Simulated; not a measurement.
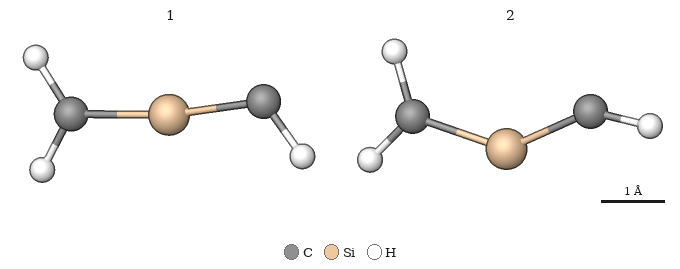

Two geometries of C2H3Si (multiplicity 2), drawn at one scale. One is the start of a relaxation, the other its converged end. A ball-and-stick model, seen at a tilt.

Theory: UKS PBE0-D4/def2-TZVP. Settings: force threshold 0.005 eV/Å; at most 200 steps.

Q: Which of the two is the end point?

A: Structure 2 is the relaxed one. The energy falls by 40.9 kJ/mol in 8 geometry steps. Largest force component: 1.4 eV/Å at the start, 0.0046 eV/Å at the end. The largest move after the best rigid fit is that of the Si atom, 0.56 Å. By element the largest moves are Si 0.56 Å, H 0.52 Å, C 0.30 Å. Some distances before and after: C–Si 1.737 → 1.678 Å, C–Si 1.766 → 1.736 Å, C–H 1.091 → 1.079 Å. Bond angles that change, for instance: C–Si–C 172.5° → 140.9°, Si–C–H 118.0° → 146.0°, H–C–H 115.4° → 117.4°. The run took 45 s on 2 threads of Intel Xeon Platinum 8175M @ 2.50GHz, on a shared host.
